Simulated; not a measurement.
AlH5O: molecular dynamics (part 3 of 5)

The same run, continued: AlH5O, SMILES [OH2+][AlH3-]; RKS PBE/def2-SVP. It belongs to a series of runs on one base structure; here: dynamics from the last frame of an earlier run.

Geometry of the input (Å):
```
O  -0.1165  -1.1022  -0.1408
Al 0.1479  0.8237  -0.1606
H  -1.0636  -1.4339  -0.1978
H  0.2559  -1.6015  0.6036
H  -0.0309  1.2882  -1.6736
H  -1.2184  1.2224  0.6806
H  1.4641  0.7890  0.7906
```

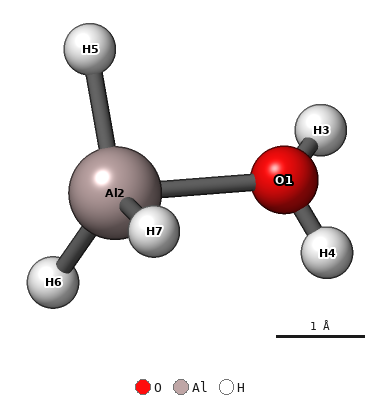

Fig. 1: The geometry at step 47 of the log (ball-and-stick view, seen at a tilt; atoms are numbered from 1 in the order of the input).

## Trajectory as extended XYZ, continued
```
7
Properties=species:S:1:pos:R:3:forces:R:3 step=20 time_fs=10.0 energy=-8715.06682 temperature=333.4
O    -0.1174   -1.1054   -0.1256    0.1756  -0.5868  -0.1212
Al    0.1303    0.8345   -0.1609    0.4277   0.3518   0.4181
H    -0.9210   -1.5017   -0.5148    0.0620  -0.2331   0.3266
H     0.1842   -1.5769    0.6864   -0.3884   0.1460  -0.4595
H     0.1405    1.1815   -1.7411   -0.1463  -0.0292   0.1429
H    -1.0280    1.2096    0.8866   -0.3200   0.2467  -0.1840
H     1.5195    0.7139    0.6545    0.1894   0.1045  -0.1230
7
Properties=species:S:1:pos:R:3:forces:R:3 step=22 time_fs=11.0 energy=-8715.04972 temperature=307.8
O    -0.1189   -1.1082   -0.1265    1.1983  -0.2614   0.7342
Al    0.1288    0.8368   -0.1604    0.4766   0.2595   0.5911
H    -0.8883   -1.5065   -0.5287   -0.8489  -0.7093  -0.1347
H     0.1743   -1.5778    0.7011   -0.5083   0.3355  -0.8380
H     0.1590    1.1626   -1.7283   -0.1969   0.0337  -0.0514
H    -1.0216    1.2186    0.8990   -0.2803   0.2303  -0.2194
H     1.5338    0.7109    0.6282    0.1595   0.1118  -0.0818
7
Properties=species:S:1:pos:R:3:forces:R:3 step=23 time_fs=11.5 energy=-8715.03881 temperature=291.5
O    -0.1194   -1.1096   -0.1268    1.5223  -0.0837   0.9918
Al    0.1282    0.8380   -0.1600    0.4969   0.2171   0.6802
H    -0.8745   -1.5111   -0.5359   -1.1700  -0.8868  -0.3247
H     0.1675   -1.5771    0.7057   -0.5133   0.3556  -0.8950
H     0.1676    1.1533   -1.7220   -0.2198   0.0638  -0.1506
H    -1.0194    1.2239    0.9045   -0.2548   0.2190  -0.2393
H     1.5415    0.7099    0.6148    0.1386   0.1150  -0.0623
7
Properties=species:S:1:pos:R:3:forces:R:3 step=25 time_fs=12.5 energy=-8715.03773 temperature=289.8
O    -0.1198   -1.1125   -0.1269    1.5019   0.1246   0.9370
Al    0.1270    0.8404   -0.1592    0.5316   0.1426   0.8433
H    -0.8556   -1.5269   -0.5529   -1.2435  -0.9365  -0.4230
H     0.1504   -1.5733    0.7085   -0.4184   0.2388  -0.7159
H     0.1831    1.1352   -1.7106   -0.2610   0.1180  -0.3359
H    -1.0169    1.2361    0.9136   -0.1973   0.1921  -0.2802
H     1.5579    0.7086    0.5875    0.0868   0.1203  -0.0254
7
Properties=species:S:1:pos:R:3:forces:R:3 step=27 time_fs=13.5 energy=-8715.05726 temperature=318.8
O    -0.1192   -1.1153   -0.1265    0.6782   0.0742   0.1249
Al    0.1261    0.8429   -0.1580    0.5619   0.0839   0.9573
H    -0.8481   -1.5514   -0.5737   -0.6090  -0.5508  -0.1026
H     0.1293   -1.5673    0.7046   -0.2220  -0.0529  -0.1924
H     0.1962    1.1182   -1.7024   -0.2968   0.1598  -0.4788
H    -1.0162    1.2501    0.9200   -0.1372   0.1618  -0.3176
H     1.5752    0.7084    0.5600    0.0250   0.1241   0.0093
7
Properties=species:S:1:pos:R:3:forces:R:3 step=29 time_fs=14.5 energy=-8715.05622 temperature=317.2
O    -0.1183   -1.1181   -0.1261   -0.3597  -0.1038  -0.9874
Al    0.1253    0.8454   -0.1565    0.5929   0.0421   0.9924
H    -0.8464   -1.5811   -0.5953    0.2271   0.0207   0.3823
H     0.1061   -1.5618    0.6990   -0.0092  -0.4014   0.4700
H     0.2064    1.1027   -1.6988   -0.3286   0.1856  -0.5538
H    -1.0168    1.2657    0.9235   -0.0806   0.1302  -0.3460
H     1.5926    0.7094    0.5325   -0.0418   0.1266   0.0425
7
Properties=species:S:1:pos:R:3:forces:R:3 step=30 time_fs=15.0 energy=-8715.04557 temperature=301.3
O    -0.1178   -1.1195   -0.1260   -0.7719  -0.2091  -1.4444
Al    0.1250    0.8467   -0.1556    0.6100   0.0273   0.9746
H    -0.8452   -1.5962   -0.6051    0.5667   0.2818   0.5892
H     0.0943   -1.5603    0.6975    0.0693  -0.5340   0.7380
H     0.2103    1.0956   -1.6989   -0.3434   0.1920  -0.5608
H    -1.0175    1.2740    0.9239   -0.0551   0.1143  -0.3553
H     1.6013    0.7104    0.5190   -0.0754   0.1276   0.0587
7
Properties=species:S:1:pos:R:3:forces:R:3 step=32 time_fs=16.0 energy=-8715.02806 temperature=275.0
O    -0.1174   -1.1225   -0.1266   -1.2047  -0.4671  -1.8200
Al    0.1245    0.8492   -0.1536    0.6486   0.0086   0.8667
H    -0.8382   -1.6239   -0.6200    0.9538   0.6454   0.8237
H     0.0714   -1.5613    0.7001    0.1261  -0.5928   0.9142
H     0.2157    1.0828   -1.7032   -0.3712   0.1927  -0.5131
H    -1.0191    1.2914    0.9223   -0.0125   0.0834  -0.3622
H     1.6179    0.7132    0.4922   -0.1401   0.1298   0.0907
7
Properties=species:S:1:pos:R:3:forces:R:3 step=34 time_fs=17.0 energy=-8715.03750 temperature=289.2
O    -0.1176   -1.1257   -0.1283   -1.1124  -0.7610  -1.3625
Al    0.1243    0.8518   -0.1512    0.6923   0.0009   0.6729
H    -0.8222   -1.6456   -0.6272    0.9262   0.7394   0.7733
H     0.0497   -1.5678    0.7112    0.0700  -0.3460   0.5400
H     0.2175    1.0718   -1.7123   -0.3959   0.1796  -0.3939
H    -1.0208    1.3095    0.9173    0.0170   0.0545  -0.3521
H     1.6332    0.7173    0.4664   -0.1973   0.1326   0.1223
7
Properties=species:S:1:pos:R:3:forces:R:3 step=35 time_fs=17.5 energy=-8715.04878 temperature=306.2
O    -0.1180   -1.1275   -0.1294   -0.9069  -0.8692  -0.8928
Al    0.1243    0.8530   -0.1500    0.7148  -0.0005   0.5505
H    -0.8109   -1.6538   -0.6279    0.7666   0.6760   0.6389
H     0.0391   -1.5725    0.7190    0.0273  -0.1508   0.2206
H     0.2170    1.0670   -1.7183   -0.4064   0.1693  -0.3145
H    -1.0217    1.3188    0.9135    0.0264   0.0411  -0.3406
H     1.6402    0.7199    0.4539   -0.2217   0.1341   0.1380
7
Properties=species:S:1:pos:R:3:forces:R:3 step=37 time_fs=18.5 energy=-8715.06266 temperature=327.1
O    -0.1191   -1.1314   -0.1321   -0.2805  -0.8751   0.2586
Al    0.1245    0.8556   -0.1473    0.7562  -0.0016   0.2717
H    -0.7832   -1.6657   -0.6253    0.2056   0.3341   0.1734
H     0.0180   -1.5825    0.7353   -0.0335   0.2454  -0.4341
H     0.2131    1.0586   -1.7325   -0.4221   0.1442  -0.1334
H    -1.0231    1.3376    0.9035    0.0340   0.0170  -0.3053
H     1.6525    0.7259    0.4299   -0.2597   0.1361   0.1692
7
Properties=species:S:1:pos:R:3:forces:R:3 step=39 time_fs=19.5 energy=-8715.04970 temperature=307.5
O    -0.1204   -1.1359   -0.1346    0.4409  -0.5633   1.3343
Al    0.1249    0.8581   -0.1445    0.7849  -0.0040  -0.0301
H    -0.7537   -1.6745   -0.6211   -0.5113  -0.1951  -0.4437
H    -0.0033   -1.5901    0.7476   -0.0336   0.5131  -0.8607
H     0.2051    1.0515   -1.7479   -0.4284   0.1172   0.0548
H    -1.0242    1.3566    0.8906    0.0277  -0.0029  -0.2552
H     1.6623    0.7332    0.4076   -0.2802   0.1350   0.2006
7
Properties=species:S:1:pos:R:3:forces:R:3 step=40 time_fs=20.0 energy=-8715.03758 temperature=289.3
O    -0.1209   -1.1383   -0.1356    0.7295  -0.3489   1.7110
Al    0.1252    0.8594   -0.1432    0.7916  -0.0064  -0.1818
H    -0.7403   -1.6793   -0.6202   -0.8183  -0.4427  -0.7258
H    -0.0141   -1.5923    0.7508   -0.0125   0.5718  -0.9386
H     0.1996    1.0484   -1.7556   -0.4273   0.1043   0.1443
H    -1.0247    1.3661    0.8831    0.0199  -0.0110  -0.2255
H     1.6662    0.7373    0.3971   -0.2830   0.1329   0.2164
7
Properties=species:S:1:pos:R:3:forces:R:3 step=42 time_fs=21.0 energy=-8715.02668 temperature=272.9
O    -0.1217   -1.1431   -0.1367    0.9238  -0.0347   1.8953
Al    0.1261    0.8619   -0.1405    0.7853  -0.0140  -0.4737
H    -0.7200   -1.6924   -0.6242   -1.0719  -0.6591  -1.0162
H    -0.0357   -1.5924    0.7507    0.0545   0.5245  -0.7971
H     0.1855    1.0429   -1.7696   -0.4161   0.0814   0.3026
H    -1.0255    1.3850    0.8668   -0.0030  -0.0233  -0.1592
H     1.6720    0.7465    0.3777   -0.2727   0.1251   0.2483
7
Properties=species:S:1:pos:R:3:forces:R:3 step=44 time_fs=22.0 energy=-8715.04295 temperature=297.1
O    -0.1220   -1.1480   -0.1368    0.5334  -0.0403   1.2174
Al    0.1272    0.8645   -0.1379    0.7489  -0.0256  -0.7350
H    -0.7095   -1.7115   -0.6375   -0.7411  -0.3541  -0.8049
H    -0.0568   -1.5877    0.7431    0.1251   0.2744  -0.2938
H     0.1675    1.0382   -1.7808   -0.3931   0.0634   0.4238
H    -1.0264    1.4037    0.8489   -0.0320  -0.0310  -0.0873
H     1.6752    0.7570    0.3607   -0.2412   0.1131   0.2798
7
Properties=species:S:1:pos:R:3:forces:R:3 step=45 time_fs=22.5 energy=-8715.05114 temperature=309.3
O    -0.1220   -1.1505   -0.1365    0.2070  -0.1305   0.6412
Al    0.1279    0.8657   -0.1367    0.7192  -0.0331  -0.8494
H    -0.7072   -1.7225   -0.6473   -0.4337  -0.0602  -0.5546
H    -0.0669   -1.5841    0.7379    0.1504   0.0953   0.0506
H     0.1570    1.0360   -1.7849   -0.3775   0.0562   0.4681
H    -1.0269    1.4129    0.8396   -0.0472  -0.0338  -0.0508
H     1.6759    0.7626    0.3532   -0.2181   0.1060   0.2950
7
Properties=species:S:1:pos:R:3:forces:R:3 step=47 time_fs=23.5 energy=-8715.04695 temperature=303.1
O    -0.1219   -1.1555   -0.1358   -0.4261  -0.3345  -0.5871
Al    0.1294    0.8682   -0.1346    0.6376  -0.0510  -1.0379
H    -0.7050   -1.7444   -0.6701    0.1992   0.5640   0.0231
H    -0.0861   -1.5768    0.7287    0.1637  -0.2749   0.7367
H     0.1334    1.0322   -1.7897   -0.3392   0.0448   0.5216
H    -1.0283    1.4312    0.8207   -0.0751  -0.0391   0.0199
H     1.6759    0.7746    0.3403   -0.1601   0.0908   0.3235
7
Properties=species:S:1:pos:R:3:forces:R:3 step=49 time_fs=24.5 energy=-8715.02920 temperature=276.7
O    -0.1221   -1.1607   -0.1353   -0.7957  -0.4950  -1.3483
Al    0.1311    0.8707   -0.1329    0.5307  -0.0714  -1.1641
H    -0.7009   -1.7609   -0.6928    0.6195   0.9905   0.4764
H    -0.1037   -1.5721    0.7264    0.1254  -0.4892   1.0768
H     0.1066    1.0288   -1.7895   -0.2936   0.0362   0.5275
H    -1.0304    1.4490    0.8020   -0.0949  -0.0466   0.0840
H     1.6743    0.7875    0.3306   -0.0914   0.0757   0.3477
7
Properties=species:S:1:pos:R:3:forces:R:3 step=50 time_fs=25.0 energy=-8715.02728 temperature=273.9
O    -0.1223   -1.1634   -0.1354   -0.8528  -0.5605  -1.4106
Al    0.1321    0.8720   -0.1322    0.4698  -0.0817  -1.2015
H    -0.6969   -1.7658   -0.7027    0.7126   1.0851   0.6084
H    -0.1121   -1.5714    0.7290    0.0949  -0.4920   1.0213
H     0.0921    1.0272   -1.7876   -0.2688   0.0326   0.5128
H    -1.0318    1.4578    0.7930   -0.1001  -0.0521   0.1123
H     1.6731    0.7942    0.3269   -0.0556   0.0686   0.3574
7
Properties=species:S:1:pos:R:3:forces:R:3 step=52 time_fs=26.0 energy=-8715.04489 temperature=300.5
O    -0.1232   -1.1691   -0.1362   -0.7301  -0.6198  -0.8966
Al    0.1341    0.8744   -0.1311    0.3388  -0.1001  -1.2232
H    -0.6837   -1.7679   -0.7179    0.6572   1.0172   0.6435
H    -0.1281   -1.5733    0.7410    0.0368  -0.3112   0.4964
H     0.0612    1.0243   -1.7800   -0.2169   0.0261   0.4495
H    -1.0353    1.4749    0.7757   -0.0992  -0.0680   0.1598
H     1.6705    0.8081    0.3222    0.0134   0.0557   0.3705
7
Properties=species:S:1:pos:R:3:forces:R:3 step=54 time_fs=27.0 energy=-8715.06938 temperature=337.6
O    -0.1245   -1.1751   -0.1374   -0.3372  -0.4505   0.1749
Al    0.1362    0.8769   -0.1304    0.2038  -0.1136  -1.1754
H    -0.6644   -1.7604   -0.7272    0.3062   0.6217   0.3574
H    -0.1438   -1.5782    0.7576    0.0021  -0.0311  -0.2698
H     0.0283    1.0216   -1.7681   -0.1641   0.0204   0.3451
H    -1.0397    1.4914    0.7599   -0.0819  -0.0912   0.1944
H     1.6680    0.8225    0.3210    0.0711   0.0443   0.3733
7
Properties=species:S:1:pos:R:3:forces:R:3 step=55 time_fs=27.5 energy=-8715.07411 temperature=344.8
O    -0.1253   -1.1782   -0.1381   -0.0649  -0.2480   0.7809
Al    0.1374    0.8781   -0.1302    0.1382  -0.1179  -1.1274
H    -0.6534   -1.7541   -0.7303    0.0452   0.3257   0.1058
H    -0.1517   -1.5809    0.7654   -0.0062   0.0889  -0.6161
H     0.0112    1.0203   -1.7609   -0.1381   0.0179   0.2798
H    -1.0423    1.4993    0.7527   -0.0674  -0.1055   0.2071
H     1.6669    0.8299    0.3218    0.0932   0.0389   0.3700
7
Properties=species:S:1:pos:R:3:forces:R:3 step=57 time_fs=28.5 energy=-8715.06382 temperature=329.5
O    -0.1268   -1.1845   -0.1389    0.5160   0.3209   1.8484
Al    0.1396    0.8804   -0.1302    0.0168  -0.1208  -0.9907
H    -0.6317   -1.7400   -0.7365   -0.5208  -0.3243  -0.4954
H    -0.1674   -1.5854    0.7760   -0.0150   0.2208  -1.0689
H    -0.0239    1.0180   -1.7446   -0.0881   0.0135   0.1292
H    -1.0478    1.5143    0.7398   -0.0286  -0.1383   0.2242
H     1.6655    0.8449    0.3259    0.1198   0.0281   0.3533
7
Properties=species:S:1:pos:R:3:forces:R:3 step=59 time_fs=29.5 energy=-8715.05046 temperature=309.6
O    -0.1280   -1.1907   -0.1387    0.8898   0.8289   2.3010
Al    0.1418    0.8827   -0.1304   -0.0851  -0.1166  -0.8130
H    -0.6149   -1.7289   -0.7474   -0.8718  -0.7413  -0.9036
H    -0.1832   -1.5880    0.7765   -0.0309   0.1757  -1.1032
H    -0.0599    1.0157   -1.7271   -0.0417   0.0099  -0.0359
H    -1.0535    1.5281    0.7290    0.0192  -0.1738   0.2326
H     1.6653    0.8602    0.3334    0.1204   0.0173   0.3221
7
Properties=species:S:1:pos:R:3:forces:R:3 step=60 time_fs=30.0 energy=-8715.05285 temperature=313.2
O    -0.1284   -1.1936   -0.1381    0.9165   0.9585   2.1601
Al    0.1429    0.8839   -0.1307   -0.1272  -0.1124  -0.7151
H    -0.6095   -1.7259   -0.7559   -0.8771  -0.7595  -0.9097
H    -0.1912   -1.5886    0.7728   -0.0481   0.0850  -0.9525
H    -0.0780    1.0146   -1.7184   -0.0200   0.0081  -0.1183
H    -1.0564    1.5343    0.7245    0.0449  -0.1915   0.2343
H     1.6656    0.8679    0.3384    0.1110   0.0118   0.3011
7
Properties=species:S:1:pos:R:3:forces:R:3 step=62 time_fs=31.0 energy=-8715.06921 temperature=337.4
O    -0.1288   -1.1989   -0.1359    0.6693   0.9560   1.1437
Al    0.1451    0.8861   -0.1314   -0.1933  -0.1019  -0.5157
H    -0.6047   -1.7249   -0.7790   -0.5565  -0.4217  -0.4829
H    -0.2077   -1.5895    0.7591   -0.1119  -0.2124  -0.3587
H    -0.1144    1.0125   -1.7019    0.0215   0.0036  -0.2700
H    -1.0617    1.5454    0.7171    0.0962  -0.2245   0.2344
H     1.6670    0.8834    0.3503    0.0747   0.0008   0.2491
7
Properties=species:S:1:pos:R:3:forces:R:3 step=64 time_fs=32.0 energy=-8715.06635 temperature=332.8
O    -0.1288   -1.2037   -0.1330    0.2700   0.8012  -0.3604
Al    0.1472    0.8884   -0.1323   -0.2386  -0.0912  -0.3322
H    -0.6050   -1.7278   -0.8066   -0.0450   0.1343   0.2426
H    -0.2253   -1.5925    0.7421   -0.2129  -0.5782   0.4185
H    -0.1506    1.0103   -1.6881    0.0629  -0.0035  -0.3864
H    -1.0661    1.5544    0.7119    0.1432  -0.2521   0.2322
H     1.6691    0.8990    0.3647    0.0204  -0.0104   0.1858
7
Properties=species:S:1:pos:R:3:forces:R:3 step=65 time_fs=32.5 energy=-8715.05376 temperature=313.9
O    -0.1287   -1.2059   -0.1316    0.1013   0.7214  -1.0249
Al    0.1483    0.8895   -0.1328   -0.2557  -0.0865  -0.2534
H    -0.6057   -1.7291   -0.8200    0.1821   0.3815   0.5810
H    -0.2347   -1.5958    0.7346   -0.2654  -0.7287   0.7414
H    -0.1685    1.0093   -1.6825    0.0848  -0.0083  -0.4257
H    -1.0678    1.5580    0.7101    0.1638  -0.2633   0.2307
H     1.6703    0.9067    0.3726   -0.0109  -0.0161   0.1509
7
Properties=species:S:1:pos:R:3:forces:R:3 step=67 time_fs=33.5 energy=-8715.02995 temperature=278.0
O    -0.1286   -1.2100   -0.1293   -0.1156   0.5415  -1.7089
Al    0.1502    0.8916   -0.1338   -0.2844  -0.0787  -0.1318
H    -0.6053   -1.7285   -0.8419    0.4694   0.6929   1.0303
H    -0.2557   -1.6080    0.7255   -0.3237  -0.8274   0.9646
H    -0.2036    1.0071   -1.6744    0.1336  -0.0209  -0.4597
H    -1.0700    1.5633    0.7083    0.1968  -0.2796   0.2279
H     1.6724    0.9220    0.3893   -0.0761  -0.0278   0.0776
7
Properties=species:S:1:pos:R:3:forces:R:3 step=69 time_fs=34.5 energy=-8715.03319 temperature=282.6
O    -0.1285   -1.2138   -0.1281   -0.1896   0.3062  -1.3417
Al    0.1521    0.8938   -0.1349   -0.3126  -0.0736  -0.0634
H    -0.6006   -1.7215   -0.8542    0.4953   0.7198   1.0828
H    -0.2797   -1.6278    0.7252   -0.2640  -0.5884   0.5269
H    -0.2375    1.0047   -1.6706    0.1907  -0.0369  -0.4333
H    -1.0703    1.5659    0.7086    0.2170  -0.2872   0.2257
H     1.6739    0.9371    0.4068   -0.1368  -0.0399   0.0030
7
Properties=species:S:1:pos:R:3:forces:R:3 step=70 time_fs=35.0 energy=-8715.04173 temperature=295.3
O    -0.1285   -1.2156   -0.1277   -0.1752   0.1981  -0.8462
Al    0.1530    0.8948   -0.1355   -0.3284  -0.0722  -0.0485
H    -0.5964   -1.7154   -0.8564    0.4118   0.6301   0.9514
H    -0.2927   -1.6401    0.7272   -0.1895  -0.3765   0.1517
H    -0.2537    1.0034   -1.6703    0.2225  -0.0457  -0.3997
H    -1.0697    1.5661    0.7096    0.2217  -0.2877   0.2248
H     1.6741    0.9445    0.4156   -0.1628  -0.0460  -0.0335
7
Properties=species:S:1:pos:R:3:forces:R:3 step=72 time_fs=36.0 energy=-8715.05034 temperature=308.1
O    -0.1285   -1.2191   -0.1274   -0.0269   0.1086   0.4352
Al    0.1547    0.8969   -0.1366   -0.3654  -0.0725  -0.0512
H    -0.5854   -1.6990   -0.8546    0.0798   0.2801   0.4004
H    -0.3198   -1.6667    0.7315    0.0036   0.0882  -0.6046
H    -0.2846    1.0004   -1.6725    0.2908  -0.0638  -0.3011
H    -1.0668    1.5646    0.7132    0.2198  -0.2824   0.2237
H     1.6734    0.9589    0.4329   -0.2018  -0.0582  -0.1024
7
Properties=species:S:1:pos:R:3:forces:R:3 step=74 time_fs=37.0 energy=-8715.03414 temperature=283.5
O    -0.1286   -1.2226   -0.1268    0.2515   0.2273   1.6683
Al    0.1563    0.8990   -0.1378   -0.4100  -0.0784  -0.0854
H    -0.5738   -1.6800   -0.8491   -0.3702  -0.1794  -0.3848
H    -0.3469   -1.6925    0.7302    0.1831   0.4495  -1.0809
H    -0.3127    0.9968   -1.6776    0.3616  -0.0802  -0.1769
H    -1.0619    1.5604    0.7189    0.2029  -0.2691   0.2230
H     1.6708    0.9728    0.4492   -0.2190  -0.0697  -0.1633
```

Timing: the PBE/def2-SVP dynamics run behind this (7 atoms in its input) took 2.6 min (wall time) on one thread of Arm Neoverse V2, with a peak memory of 0.092 GiB. Command: `dft run input.yaml --threads 1 --pin off --max-ram 2048MiB --backend cpu --events-out ev --progress --plain --runs-dir out`. The host was shared with other jobs. The program was a development build.
